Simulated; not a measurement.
C$_{3}$H$_{6}$BN: several calculations on one system

Part 1: Relaxation

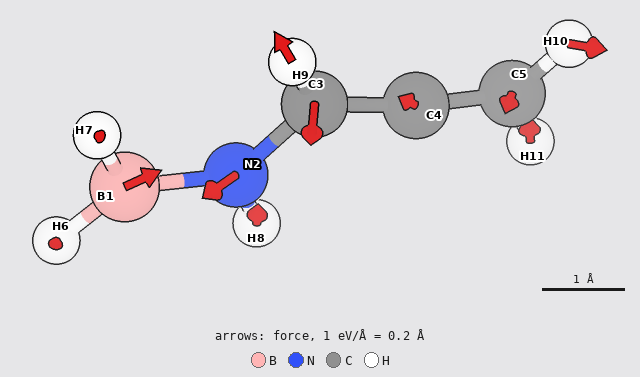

Starting geometry of C$_{3}$H$_{6}$BN with the computed forces as red arrows. Style: ball-and-stick. Shown from a free direction.

The run was meant to prepare an end point of a later path (torsion) calculation, from a guessed geometry; whether the relaxed structure still is that end point isn't judged here.

Computed with RKS BHLYP-D4/def2-SVP.

The input:
```yaml
crystal:
  periodic: [false, false, false]
  atoms:
    - { symbol: B, position_ang: [-0.6141, 1.5012, 1.7445] }
    - { symbol: "N", position_ang: [-0.1266, 0.3407, 0.9695] }
    - { symbol: C, position_ang: [-0.2097, 0.2933, -0.471] }
    - { symbol: C, position_ang: [0.3631, -0.734, -1.1019] }
    - { symbol: C, position_ang: [0.7563, -1.7868, -1.7553] }
    - { symbol: H, position_ang: [-0.6085, 1.5849, 2.9112] }
    - { symbol: H, position_ang: [-1.1101, 2.4626, 1.1568] }
    - { symbol: H, position_ang: [0.3284, -0.4302, 1.5083] }
    - { symbol: H, position_ang: [-0.6005, 1.1279, -0.9801] }
    - { symbol: H, position_ang: [0.7128, -1.8112, -2.7942] }
    - { symbol: H, position_ang: [1.1742, -2.6054, -1.1671] }
basis:
  gaussian: { orbitals: def2-SVP }
hamiltonian:
  xc: { name: BHLYP }
  dispersion: d4
relax:
  f_tol: 0.015
  max_steps: 40
```

Run as
```bash
dft run input.yaml --threads 2 --pin off --max-ram 3072MiB --backend cpu --events-out ev --progress --plain --runs-dir out
```

What follows when this structure is relaxed?

It isn't relaxed: the largest force vector, on C3, is 3.94 eV/Å. The final displacements follow the starting forces only in part (cosine between the two patterns 0.32). The atom that moves furthest after the best rigid fit is H10 (1.17 Å). Largest moves by element: H 1.17 Å, N 0.15 Å, C 0.13 Å, B 0.06 Å. Among the contacts that change: B1–N2 1.478 → 1.391 Å, C5–H10 1.040 → 1.089 Å, N2–C3 1.444 → 1.398 Å, N2–H8 1.045 → 1.007 Å. Among the angles between lasting bonds that change: C3–C4–C5 172.2° → 179.5°, H6–B1–H7 115.0° → 122.3°, N2–C3–C4 118.2° → 125.3°. After 11 accepted moves (12 points after the start) the energy has fallen by 83.1 kcal/mol. Largest force component: 3.2 eV/Å at the start, 0.011 eV/Å at the end. The line search rejected the trial step at point 7 of the run, counted from 0.

Part 2: Relaxation

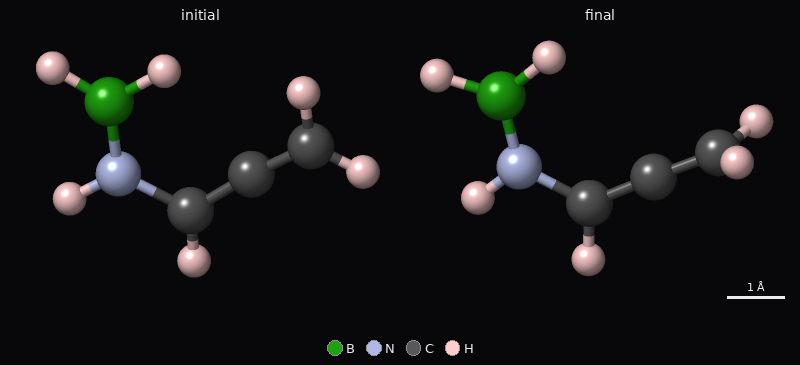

The structure of C₃H₆BN before (left) and after (right) a relaxation, at one scale.

The picture is a ball-and-stick view, seen at a tilt.

The run was meant to prepare an end point of a later path (torsion) calculation, from a guessed geometry; whether the relaxed structure still is that end point isn't judged here.

Method: RKS BHLYP-D4/def2-SVP.

The input:
```yaml
crystal:
  periodic: [false, false, false]
  atoms:
    - { symbol: B, position_ang: [-0.6141, 1.5012, 1.7445] }
    - { symbol: "N", position_ang: [-0.1266, 0.3407, 0.9695] }
    - { symbol: C, position_ang: [-0.2097, 0.2933, -0.471] }
    - { symbol: C, position_ang: [-0.85506, 1.27921, -1.09787] }
    - { symbol: C, position_ang: [-1.32469, 2.28842, -1.76935] }
    - { symbol: H, position_ang: [-0.6085, 1.5849, 2.9112] }
    - { symbol: H, position_ang: [-1.1101, 2.4626, 1.1568] }
    - { symbol: H, position_ang: [0.3284, -0.4302, 1.5083] }
    - { symbol: H, position_ang: [0.12318, -0.57433, -0.96584] }
    - { symbol: H, position_ang: [-1.40091, 2.24453, -2.80572] }
    - { symbol: H, position_ang: [-1.67535, 3.14537, -1.19195] }
basis:
  gaussian: { orbitals: def2-SVP }
hamiltonian:
  xc: { name: BHLYP }
  dispersion: d4
relax:
  f_tol: 0.015
  max_steps: 40
```

Run as
```bash
dft run input.yaml --threads 2 --pin off --max-ram 3072MiB --backend cpu --events-out ev --progress --plain --runs-dir out
```

### Describe what moved and what it gained.

The energy falls by 80.4 kcal/mol in 21 accepted moves (26 points after the start). The largest force component goes from 3 to 0.012 eV/Å. The line search rejected the trial steps at points 11, 14, 16, 20, 23 of the run, counted from 0. The forces were under the threshold at step 18 (counted from 0), but the run went on from there. H11 moves most after the best rigid fit: 1.45 Å. Largest moves by element: H 1.45 Å, B 0.22 Å, C 0.21 Å, N 0.15 Å. Near-neighbour distances that change, for instance: B1–N2 1.478 → 1.393 Å, C5–H10 1.040 → 1.089 Å, N2–H8 1.045 → 1.005 Å, N2–C3 1.444 → 1.405 Å. Bond angles that change, for instance: N2–C3–C4 118.2° → 127.0°, C3–N2–H8 121.0° → 112.6°, N2–B1–H6 125.3° → 117.9°.

Part 3: Path

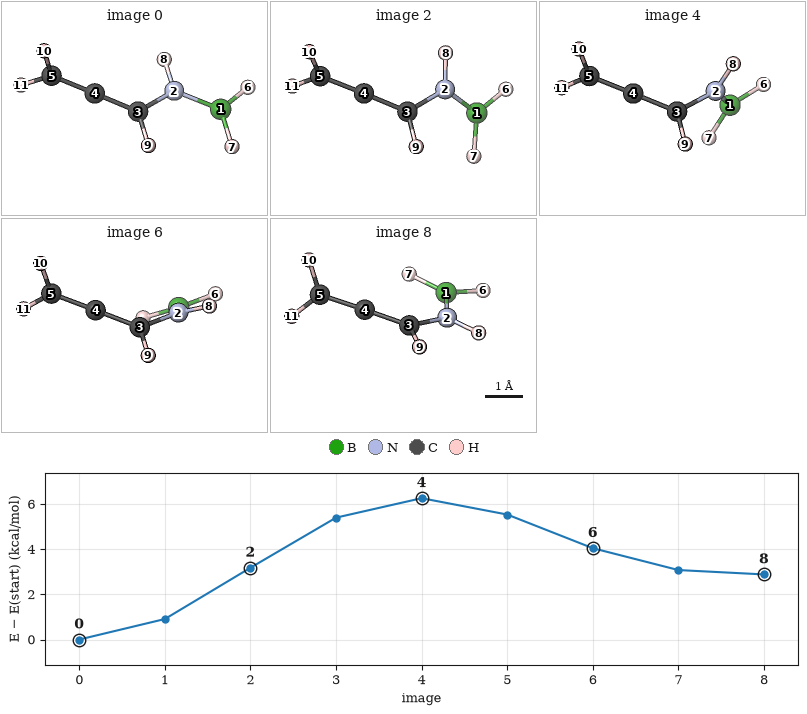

A search for the minimum-energy path of C$_{3}$H$_{6}$BN by the nudged elastic band. Images are numbered from 0 (start) to 8 (end). The picture is a ball-and-stick view, seen at a tilt.

All numbers below come from RKS BHLYP-D4/def2-SVP. Settings: 7 movable images; climbing image; force threshold 0.05 eV/Å; iteration limit 60; starting path through a guess of the saddle point.

Q: What happens along the path, and what is the barrier?

A: The energy climbs by 6.3 kcal/mol to image 4 and then falls by 3.4 kcal/mol, so the end point sits at +2.9 kcal/mol. The motion is a rotation about the N2–C3 bond by about 180°. No bond forms or breaks between the ends. Among the angles between lasting bonds that change up to the highest image: N2–C3–H9 114.6° → 117.2°. The band converged in 29 iterations. The largest component of the band force went from 120 to 0.023 eV/Å. The climbing image converged on the top of the path. Its vibrational analysis gives one imaginary mode (132i cm⁻¹), as a transition state must have.

Wall times: BHLYP-D4/def2-SVP relaxation (2 runs, 11 atoms), 37 to 76 s each; BHLYP-D4/def2-SVP vibrational analysis, 2 min; BHLYP-D4/def2-SVP path search (11 atoms), 8.9 min. They ran on 2 threads of Intel Xeon Platinum 8259CL (Skylake/Cascade Lake). Each time covers all that its run computed. The hosts were shared with other jobs. The program was a development build.
